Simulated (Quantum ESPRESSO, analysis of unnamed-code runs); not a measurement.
## Vibrations at Na_K in KBr (Fm-3m) from displaced atoms (Quantum ESPRESSO)

Aim: the highest vibrational modes at Na_K in KBr (Fm-3m), charge 0, from forces under small displacements. Model: a cell of 64 host atoms with 1 K taken out and 1 Na put in.

Program: Quantum ESPRESSO 7.5. Level of theory: Quantum ESPRESSO plane-wave DFT, PBE, GBRV 1.5 PBE potentials; relaxation and finite-displacement force constants of a defect supercell. Results are calculated unless marked as measured.

### Step 1. The structure

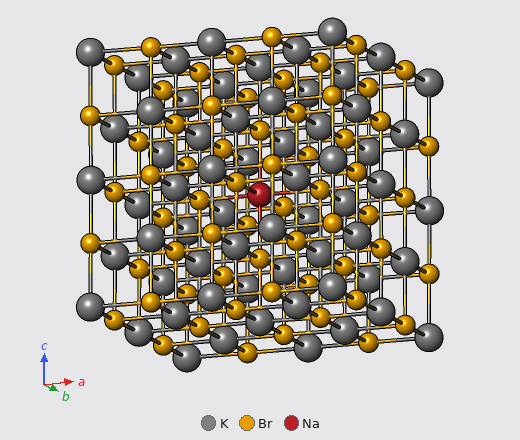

The starting structure, seen from a free direction (potassium grey, bromine orange, sodium red). Some periodic images of atoms are drawn too.

The cell holds 64 atoms: 31 K, 32 Br and 1 Na. Its edges and angles: a = 13.343 Å, b = 13.343 Å, c = 13.343 Å, α = 90.0°, β = 90.0°, γ = 90.0°. It derives from KBr. Nearest the centre at fractional (0.500, 0.500, 0.500): Na57 at 0.04 Å, Br63 at 3.32 Å, Br62 at 3.32 Å, Br46 at 3.33 Å, Br31 at 3.34 Å, Br53 at 3.34 Å, Br61 at 3.37 Å, K59 at 4.69 Å.

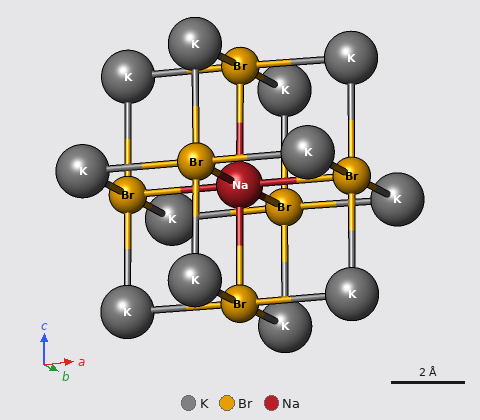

The atoms within 5 Å of the centre.

The host's cell was relaxed beforehand at this level; the supercell's shortest repeat is 13.3 Å, and it is sampled at the zone centre.

### Step 2. Relaxation

Harmonic modes want a structure without forces; the start is slightly displaced and has no symmetry.

Contents of pw.in:

```
&CONTROL
  calculation = 'relax'
  prefix = 'pwscf'
  outdir = './tmp'
  pseudo_dir = './pseudo'
  tprnfor = .true.
  disk_io = 'low'
  nstep = 90
  forc_conv_thr = 0.00047
  etot_conv_thr = 0.0001
/
&SYSTEM
  ibrav = 0
  nat = 64
  ntyp = 3
  ecutwfc = 45
  ecutrho = 360
  nbnd = 264
  occupations = 'smearing'
  smearing = 'fd'
  degauss = 0.00073499
  nosym = .true.
/
&ELECTRONS
  conv_thr = 6d-08
  electron_maxstep = 100
  mixing_beta = 0.5
/
&IONS
  ion_dynamics = 'bfgs'
/
ATOMIC_SPECIES
K     39.0983 k_pbe_v1.4.uspp.F.UPF
Br    79.9040 br_pbe_v1.4.uspp.F.UPF
Na    22.9898 na_pbe_v1.5.uspp.F.UPF
CELL_PARAMETERS angstrom
  13.3431737519    0.0000000000    0.0000000000
   0.0000000000   13.3431737519    0.0000000000
   0.0000000000    0.0000000000   13.3431737519
ATOMIC_POSITIONS crystal
K     -0.0009015075   -0.0014888051   -0.0002792008
K      0.0004726521    0.2512771098    0.2501233287
K      0.2493787303   -0.0008822268    0.2508417178
K      0.2518377746    0.2503066386   -0.0013864715
Br    -0.0010772533    0.0017986940    0.2502280744
Br    -0.0019472146    0.2499059112   -0.0013076641
Br     0.2492925730   -0.0005486017   -0.0008018857
Br     0.2506220917    0.2499290806    0.2493373789
K      0.0004605027    0.0009328987    0.4981529619
K     -0.0002886084    0.2488974729    0.7498053440
K      0.2485504737    0.0000232595    0.7499574100
K      0.2496578725    0.2488219521    0.4995546146
Br    -0.0012268396   -0.0015234855    0.7502526975
Br    -0.0012470983    0.2513156122    0.5008055666
Br     0.2477541138    0.0003059192    0.4987614829
Br     0.2500371619    0.2500490498    0.7477646662
K     -0.0002624067    0.4997124484    0.0010814525
K     -0.0013281474    0.7508296848    0.2487645674
K      0.2496275726    0.4990551650    0.2516286207
K      0.2506387683    0.7527336815    0.0007216233
Br     0.0009499158    0.5009450707    0.2493180653
Br    -0.0000787239    0.7515180671   -0.0004457906
Br     0.2502122428    0.4999761412    0.0006848631
Br     0.2495897804    0.7498287193    0.2502724780
K      0.0001158156    0.4990276233    0.5010070127
K     -0.0014597140    0.7486497415    0.7485582608
K      0.2510870415    0.4995946148    0.7489083897
K      0.2487229185    0.7504734231    0.4988141794
Br    -0.0014300326    0.5006902328    0.7486546967
Br    -0.0003624754    0.7499923989    0.4994993672
Br     0.2499391892    0.5015050094    0.4994189229
Br     0.2485843243    0.7479351850    0.7497698080
K      0.4996040031    0.0002980073   -0.0005218900
K      0.4994619288    0.2491891182    0.2494157015
K      0.7501801221   -0.0004275812    0.2501129138
K      0.7521372582    0.2505386104   -0.0017717934
Br     0.5019487825    0.0003909981    0.2489416911
Br     0.5010196775    0.2500198479   -0.0006916104
Br     0.7492878281   -0.0011167865    0.0000540939
Br     0.7512015320    0.2496345861    0.2504730780
K      0.5021085456   -0.0013654067    0.5002894990
K      0.4996555127    0.2488092157    0.7488467730
K      0.7499828169    0.0004877364    0.7494024025
K      0.7500611442    0.2508118855    0.5003333854
Br     0.5009765333    0.0005186873    0.7505486015
Br     0.5020534478    0.2507005513    0.5001455476
Br     0.7507980978   -0.0010332516    0.4996203623
Br     0.7508917153    0.2507091117    0.7517406223
K      0.5000117735    0.4983560945    0.0021890372
K      0.5012285977    0.7488097988    0.2515466601
K      0.7500364263    0.4979608351    0.2495274506
K      0.7494279054    0.7517883843   -0.0008904201
Br     0.4997148909    0.4996888737    0.2495739701
Br     0.4989724251    0.7502462910    0.0012105118
Br     0.7507014572    0.4989573330   -0.0012925888
Br     0.7501337465    0.7492056835    0.2492915865
Na     0.4981117372    0.5021926848    0.5010304361
K      0.4989051623    0.7510209830    0.7515091842
K      0.7473137350    0.4993828926    0.7495638520
K      0.7507287484    0.7498634522    0.4997409559
Br     0.4999343806    0.5020834538    0.7524281860
Br     0.4994100057    0.7489587440    0.5030268884
Br     0.7488986002    0.4993553985    0.5000411238
Br     0.7505432511    0.7511568112    0.7504395250
K_POINTS gamma
```

The run is started by

```bash
> OMP_NUM_THREADS=1 mpirun -n 4 pw.x -in pw.in > pw.out
```

Output:

```text
[shortened: banners, details of potentials and solvers, and blank lines are left out]
     gamma-point specific algorithms are used
     one sub-group per band group will be used
     scalapack distributed-memory algorithm (size of sub-group:  2*  2 procs)
     bravais-lattice index     =            0
     lattice parameter (alat)  =      25.2149  a.u.
     unit-cell volume          =   16031.4950 (a.u.)^3
     number of atoms/cell      =           64
     number of atomic types    =            3
     number of electrons       =       512.00
     number of Kohn-Sham states=          264
     kinetic-energy cutoff     =      45.0000  Ry
     charge density cutoff     =     360.0000  Ry
     scf convergence threshold =      6.0E-08
     mixing beta               =       0.5000
     number of iterations used =            8  plain     mixing
     energy convergence thresh.=      1.0E-04
     force convergence thresh. =      4.7E-04
     Exchange-correlation=  SLA  PW   PBX  PBC
                           (   1   4   3   4   0   0   0)
     nstep                     =           90
     crystal axes: (cart. coord. in units of alat)
               a(1) = (   1.000000   0.000000   0.000000 )
               a(2) = (   0.000000   1.000000   0.000000 )
               a(3) = (   0.000000   0.000000   1.000000 )
     PseudoPot. # 1 for K  read from file:
     k_pbe_v1.4.uspp.F.UPF
     Pseudo is Ultrasoft + core correction, Zval =  9.0
[...]
PseudoPot. # 2 for Br read from file:
     br_pbe_v1.4.uspp.F.UPF
     Pseudo is Ultrasoft + core correction, Zval =  7.0
[...]
PseudoPot. # 3 for Na read from file:
     na_pbe_v1.5.uspp.F.UPF
     Pseudo is Ultrasoft, Zval =  9.0
[...]
atomic species   valence    mass     pseudopotential
     K                 9.00    39.09830     K ( 1.00)
     Br                7.00    79.90400     Br( 1.00)
     Na                9.00    22.98980     Na( 1.00)
     No symmetry found
     site n.     atom                  positions (alat units)
         1        K      tau(   1) = (  -0.0009015  -0.0014888  -0.0002792  )
         2        K      tau(   2) = (   0.0004727   0.2512771   0.2501233  )
         3        K      tau(   3) = (   0.2493787  -0.0008822   0.2508417  )
         4        K      tau(   4) = (   0.2518378   0.2503066  -0.0013865  )
[...]
number of k points=     1  Fermi-Dirac smearing, width (Ry)=  0.0007
                       cart. coord. in units 2pi/alat
        k(    1) = (   0.0000000   0.0000000   0.0000000), wk =   2.0000000
     Dense  grid:   924623 G-vectors     FFT dimensions: ( 160, 160, 160)
     Smooth grid:   326852 G-vectors     FFT dimensions: ( 108, 108, 108)
     starting charge     496.3871, renormalised to     512.0000
     Self-consistent Calculation
     iteration #  1     ecut=    45.00 Ry     beta= 0.50
     total energy              =   -3368.55663806 Ry
     estimated scf accuracy    <       3.10273228 Ry
     iteration #  2     ecut=    45.00 Ry     beta= 0.50
     total energy              =   -3369.28012663 Ry
     estimated scf accuracy    <       0.22728455 Ry
     iteration #  3     ecut=    45.00 Ry     beta= 0.50
     total energy              =   -3369.38526468 Ry
     estimated scf accuracy    <       0.05184286 Ry
[...]
c_bands:  1 eigenvalues not converged
[...]
estimated scf accuracy    <       0.00000051 Ry
     iteration # 10     ecut=    45.00 Ry     beta= 0.50
     total energy              =   -3369.40106830 Ry
     estimated scf accuracy    <       0.00000010 Ry
[... 83 further cycles ...]
     iteration #  6     ecut=    45.00 Ry     beta= 0.50
     total energy              =   -3369.40919506 Ry
     estimated scf accuracy    <          1.8E-09 Ry
     iteration #  7     ecut=    45.00 Ry     beta= 0.50
     End of self-consistent calculation
          k = 0.0000 0.0000 0.0000 ( 40717 PWs)   bands (ev):
   -49.1010 -27.1467 -27.1413 -27.1351 -27.0534 -27.0503 -27.0499 -27.0362
   -27.0303 -27.0276 -27.0275 -27.0258 -27.0245 -27.0229 -27.0225 -27.0217
   -27.0205 -27.0171 -27.0165 -27.0156 -27.0113 -27.0099 -27.0095 -27.0086
   -27.0078 -27.0076 -27.0067 -27.0066 -27.0059 -27.0041 -27.0006 -26.9987
[...]
the Fermi energy is     3.3512 ev
!    total energy              =   -3369.40919507 Ry
     estimated scf accuracy    <          5.9E-10 Ry
     smearing contrib. (-TS)   =       0.00000000 Ry
     internal energy E=F+TS    =   -3369.40919507 Ry
     The total energy is F=E-TS. E is the sum of the following terms:
     one-electron contribution =   -1039.60792244 Ry
     hartree contribution      =     664.83386131 Ry
     xc contribution           =   -1134.03301486 Ry
     ewald contribution        =   -1860.60211908 Ry
     convergence has been achieved in   7 iterations
     Forces acting on atoms (cartesian axes, Ry/au):
     atom    1 type  1   force =     0.00022787   -0.00009023   -0.00007649
     atom    2 type  1   force =    -0.00001071   -0.00021826    0.00008580
     atom    3 type  1   force =    -0.00003966    0.00005202    0.00015601
     atom    4 type  1   force =     0.00014814   -0.00004768    0.00017412
[...]
Total force =     0.002915     Total SCF correction =     0.000126
     Energy error            =      1.5E-04 Ry
     Gradient error          =      7.6E-04 Ry/Bohr
     number of scf cycles    =  14
     number of bfgs steps    =  13
     energy             old  =   -3369.4090434795 Ry
     energy             new  =   -3369.4091950676 Ry
     CASE: energy            _new < energy            _old
     new trust radius        =       0.0187095803 bohr
     new conv_thr            =       0.0000000009 Ry
ATOMIC_POSITIONS (crystal)
K               -0.0002409639        0.0001618620       -0.0003745887
K                0.0004244446        0.2503176948        0.2496073229
K                0.2499397326       -0.0000261632        0.2494843405
K                0.2503193249        0.2499718898       -0.0007228995
[...]
Self-consistent Calculation
     iteration #  1     ecut=    45.00 Ry     beta= 0.50
     total energy              =   -3369.40925015 Ry
     estimated scf accuracy    <       0.00008061 Ry
     iteration #  2     ecut=    45.00 Ry     beta= 0.50
     total energy              =   -3369.40928583 Ry
     estimated scf accuracy    <       0.00000471 Ry
     iteration #  3     ecut=    45.00 Ry     beta= 0.50
     total energy              =   -3369.40929200 Ry
     estimated scf accuracy    <       0.00000107 Ry
[...]
estimated scf accuracy    <       0.00000004 Ry
     iteration #  6     ecut=    45.00 Ry     beta= 0.50
     total energy              =   -3369.40929419 Ry
     estimated scf accuracy    <       0.00000001 Ry
     iteration #  7     ecut=    45.00 Ry     beta= 0.50
     total energy              =   -3369.40929421 Ry
     estimated scf accuracy    <          1.2E-09 Ry
     iteration #  8     ecut=    45.00 Ry     beta= 0.50
     End of self-consistent calculation
          k = 0.0000 0.0000 0.0000 ( 40717 PWs)   bands (ev):
   -49.0953 -27.1425 -27.1422 -27.1358 -27.0553 -27.0537 -27.0481 -27.0352
   -27.0226 -27.0209 -27.0203 -27.0198 -27.0195 -27.0192 -27.0186 -27.0183
   -27.0177 -27.0176 -27.0163 -27.0158 -27.0141 -27.0126 -27.0119 -27.0115
   -27.0112 -27.0103 -27.0100 -27.0096 -27.0089 -27.0088 -27.0078 -27.0060
[...]
the Fermi energy is     3.3524 ev
!    total energy              =   -3369.40929422 Ry
     estimated scf accuracy    <          5.0E-10 Ry
     smearing contrib. (-TS)   =       0.00000000 Ry
     internal energy E=F+TS    =   -3369.40929422 Ry
     The total energy is F=E-TS. E is the sum of the following terms:
     one-electron contribution =   -1039.84422323 Ry
     hartree contribution      =     664.95422169 Ry
     xc contribution           =   -1134.03356607 Ry
     ewald contribution        =   -1860.48572661 Ry
     convergence has been achieved in   8 iterations
     Forces acting on atoms (cartesian axes, Ry/au):
     atom    1 type  1   force =     0.00000380   -0.00007808   -0.00003304
     atom    2 type  1   force =    -0.00012802   -0.00008370    0.00000071
     atom    3 type  1   force =     0.00002215   -0.00004905    0.00008288
     atom    4 type  1   force =    -0.00004939    0.00006611    0.00014651
[...]
Total force =     0.001391     Total SCF correction =     0.000081
     Energy error            =      9.9E-05 Ry
     Gradient error          =      3.6E-04 Ry/Bohr
     bfgs converged in  15 scf cycles and  14 bfgs steps
     (criteria: energy <  1.0E-04 Ry, force <  4.7E-04 Ry/Bohr)
     End of BFGS Geometry Optimization
     Final energy             =   -3369.4092942202 Ry
Begin final coordinates
ATOMIC_POSITIONS (crystal)
K               -0.0002409639        0.0001618620       -0.0003745887
K                0.0004244446        0.2503176948        0.2496073229
K                0.2499397326       -0.0000261632        0.2494843405
K                0.2503193249        0.2499718898       -0.0007228995
[...]
End final coordinates
   JOB DONE.
```

Wall time 43 min (4 MPI ranks of Arm Neoverse V1, shared host); peak memory 5.4 GiB; 2.9 h of CPU time.

The steps of the relaxation:

```
step  energy less that of the first step (eV)
   0                                   0.0000
   1                                  -0.0068
   2                                  -0.0140
   3                                  -0.0243
   4                                  -0.0384
   5                                  -0.0568
   6                                  -0.0785
   7                                  -0.0982
   8                                  -0.1038
   9                                  -0.1044
  10                                  -0.1051
  11                                  -0.1066
  12                                  -0.1085
  13                                  -0.1106
  14                                  -0.1119
```

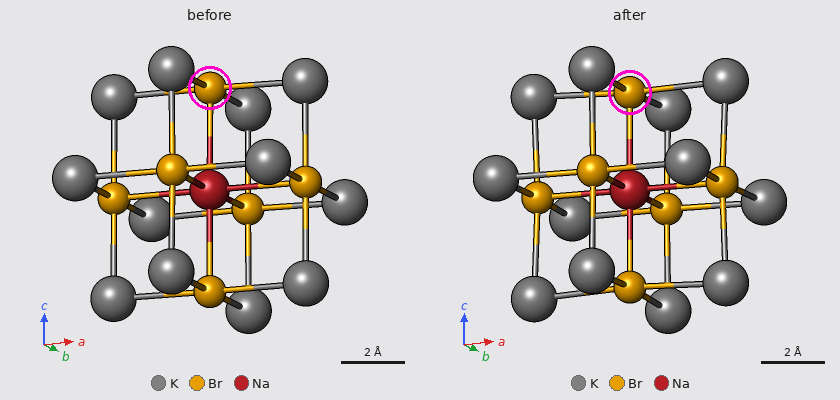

Before and after: the atoms that start within 5 Å of the centre. Br61, which moves most, is ringed if it is among them.

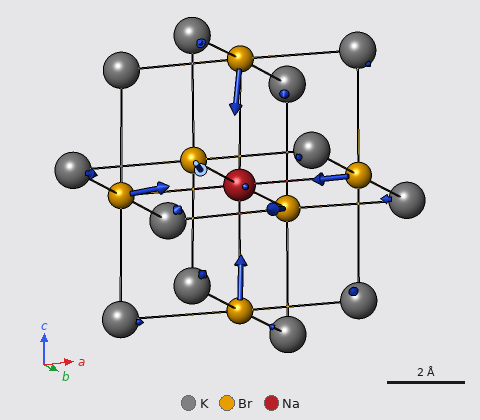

Displacements in the relaxation near the centre, exaggerated; the longest in the cell stands for 0.16 Å.

The atoms that moved most (Å):

```
atom      dx      dy      dz  length
Br61  -0.007  -0.024  -0.160   0.162
Br53   0.004   0.000   0.152   0.152
Br31   0.145  -0.018   0.010   0.146
Br62   0.003  -0.135  -0.029   0.138
Br63  -0.133   0.009  -0.001   0.133
Br46  -0.027   0.128  -0.005   0.131
Br15   0.043  -0.006   0.012   0.045
 K12   0.027   0.034  -0.003   0.044
```

From the first step to the last the energy fell by 0.112 eV, and the largest move was 0.16 Å (Br61).

### Step 3. Displaced atoms

Forces at +u and −u give one row of force constants by a central difference; the threshold is tighter, since small differences of forces are read.

7 atoms, those nearest to the centre (Br31, Br46, Br53, Na57, Br61, Br62 and Br63) are moved by ±0.015 Å along x, y and z, one at a time: 42 runs. The first:

Contents of pw.in:

```
&CONTROL
  calculation = 'scf'
  prefix = 'pwscf'
  outdir = './tmp'
  pseudo_dir = './pseudo'
  tprnfor = .true.
  disk_io = 'low'
/
&SYSTEM
  ibrav = 0
  nat = 64
  ntyp = 3
  ecutwfc = 45
  ecutrho = 360
  nbnd = 264
  occupations = 'smearing'
  smearing = 'fd'
  degauss = 0.00073499
  nosym = .true.
/
&ELECTRONS
  conv_thr = 1d-09
  electron_maxstep = 100
  mixing_beta = 0.5
  startingpot = 'file'
  startingwfc = 'file'
/
ATOMIC_SPECIES
K     39.0983 k_pbe_v1.4.uspp.F.UPF
Br    79.9040 br_pbe_v1.4.uspp.F.UPF
Na    22.9898 na_pbe_v1.5.uspp.F.UPF
CELL_PARAMETERS angstrom
  13.3431737519    0.0000000000    0.0000000000
   0.0000000000   13.3431737519    0.0000000000
   0.0000000000    0.0000000000   13.3431737519
ATOMIC_POSITIONS crystal
K     -0.0002409639    0.0001618620   -0.0003745887
K      0.0004244446    0.2503176948    0.2496073229
[... 28 atom lines left out ...]
Br     0.2619044470    0.5001405213    0.5001866736
[... 14 atom lines left out ...]
Br     0.5000596822    0.2603306559    0.4998049168
[... 6 atom lines left out ...]
Br     0.4999878814    0.4996819744    0.2609981976
[... 3 atom lines left out ...]
Na     0.4990411692    0.5012811498    0.5006210067
[... 4 atom lines left out ...]
Br     0.4996692882    0.7388311492    0.5008239565
Br     0.7389351896    0.5000173832    0.4999952221
Br     0.7497071299    0.7504076120    0.7502228605
K_POINTS gamma
```

Output:

```text
[shortened: banners, details of potentials and solvers, and blank lines are left out]
[banner, memory and clock lines left out]
     gamma-point specific algorithms are used
     one sub-group per band group will be used
     bravais-lattice index     =            0
     lattice parameter (alat)  =      25.2149  a.u.
     unit-cell volume          =   16031.4950 (a.u.)^3
     number of atoms/cell      =           64
     number of atomic types    =            3
     number of electrons       =       512.00
     number of Kohn-Sham states=          264
     kinetic-energy cutoff     =      45.0000  Ry
     charge density cutoff     =     360.0000  Ry
     scf convergence threshold =      1.0E-09
     mixing beta               =       0.5000
     number of iterations used =            8  plain     mixing
     Exchange-correlation=  SLA  PW   PBX  PBC
                           (   1   4   3   4   0   0   0)
     crystal axes: (cart. coord. in units of alat)
[...]
The initial density is read from file :
     ./tmp/pwscf.save/charge-density
     Self-consistent Calculation
     iteration #  1     ecut=    45.00 Ry     beta= 0.50
     total energy              =   -3369.40704555 Ry
     estimated scf accuracy    <       0.00987802 Ry
     iteration #  2     ecut=    45.00 Ry     beta= 0.50
[...]
total energy              =   -3369.40928171 Ry
     estimated scf accuracy    <          6.5E-09 Ry
     iteration #  9     ecut=    45.00 Ry     beta= 0.50
[...]
k = 0.0000 0.0000 0.0000 ( 40717 PWs)   bands (ev):
   -49.0847 -27.1515 -27.1409 -27.1346 -27.0564 -27.0533 -27.0492 -27.0356
[...]
the Fermi energy is     3.3530 ev
!    total energy              =   -3369.40928171 Ry
     estimated scf accuracy    <          9.5E-10 Ry
[...]
convergence has been achieved in   9 iterations
     Forces acting on atoms (cartesian axes, Ry/au):
     atom    1 type  1   force =     0.00000449   -0.00007761   -0.00003508
[...]
Total force =     0.001625     Total SCF correction =     0.000099
```

It took 3 min on 4 MPI ranks; peak memory 4.8 GiB; 12 min of CPU time.

Force on Na57 when it is itself moved (eV/Å):

```
move       Fx       Fy       Fz
  −x   0.0165  -0.0095  -0.0022
  +x  -0.0050  -0.0095  -0.0023
  −y   0.0057   0.0010  -0.0023
  +y   0.0057  -0.0202  -0.0022
  −z   0.0057  -0.0096   0.0081
  +z   0.0057  -0.0095  -0.0127
```

The 42 runs took 2.2 h together.

### Step 4. The modes

The force constants among the moved atoms are symmetrised, corrected on the diagonal by the sum over all atoms, weighted by the masses and diagonalised.

Frequencies (cm⁻¹): 49, 49, 50, 50, 50, 70, 70, 70, 72, 72, 73, 74, 75, 75, 75, 81, 81, 81, 97, 98, 98.

The highest, neighbours within 1.3 cm⁻¹ together:

```
mode (cm⁻¹)  modes   mostly on  share
         98      3        Na57   0.72
         81      3  6 Br atoms   1.00
         75      4  6 Br atoms   0.99
```

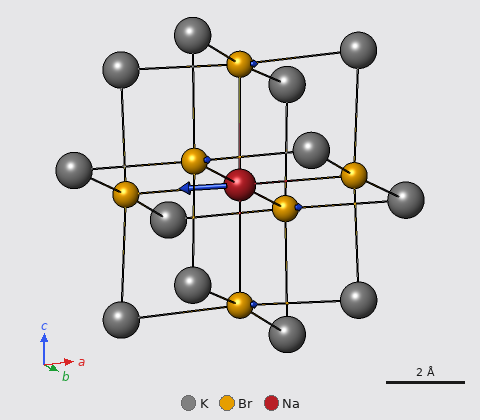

Displacements in the mode at 98 cm⁻¹; arrows are exaggerated.

### Step 5. Results

| Quantity | Value |
| --- | --- |
| atoms displaced | 7 |
| highest modes | 98 (3 modes), 81 (3 modes), 75 (4 modes) cm⁻¹ |
| highest mode lies on | Na57, share 0.72 |

What this shows: The highest mode lies at 98 cm⁻¹, with a share of 0.72 on Na57. In the relaxed cell the nearest neighbours of Na57 are Br62 at 3.17 Å, Br31 at 3.18 Å and Br53 at 3.20 Å. The host's spectrum isn't part of this session; modes inside it are discrete here only because the other atoms are held. The runs told in this session's steps took 2.9 h of wall time together, on 4 MPI ranks. Limits: harmonic modes at zero temperature, one cell at the zone centre, and PBE's own bond lengths, which move frequencies by a few per cent; hydrogen in a bridge or a short hydrogen bond is strongly anharmonic, and modes on the outer displaced atoms depend on the cut.

[Logs are printed without paths, hosts, clocks, repeated set-up lines and the standing remarks that a program may print on its own settings, such as how far it seeks lower states.]

[Hosts, paths, dates, database ids (printed as entryN), source tags and the programs' standing remarks are cut or masked in the printed files.]
